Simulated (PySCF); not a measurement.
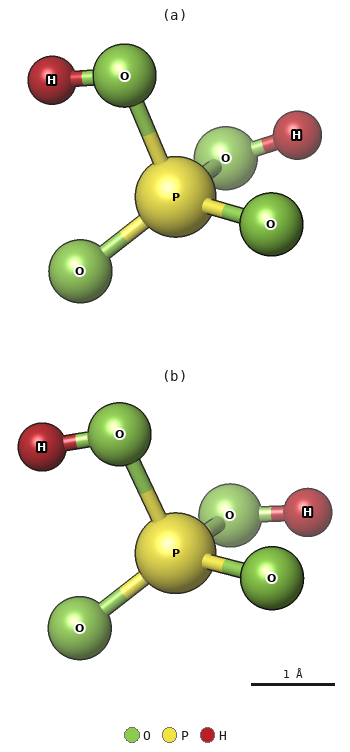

The structure of PH2O4 (charge −1) before (top) and after (bottom) a relaxation, at one scale.

The picture is a ball-and-stick view, seen at a tilt.

The start comes from GFN2-xTB.

These are results of PBE0-D3(BJ)/def2-SVP geometry optimisation, gas phase in PySCF 2.14.0, density-fitted response routines, not measurements. 

**What changed between the two?**

Over 7 geometry steps the energy falls by 6.14 kJ/mol. Largest force component: 0.9 eV/Å at the start, 0.015 eV/Å at the end. The largest move after the best rigid fit is that of an H atom, 0.24 Å. By element the largest moves are H 0.24 Å, O 0.09 Å, P 0.06 Å. Some distances before and after: O–P 1.485 → 1.502 Å, H–O 0.953 → 0.963 Å. Among the angles between lasting bonds that change: O–P–O 98.6° → 100.6°.

Limits of the set-up: the basis has no diffuse functions, which an anion needs.

Timing: the PBE0-D3(BJ)/def2-SVP geometry optimisation behind this (7 atoms in its input) took 16 s of wall time on one thread (processor not recorded).
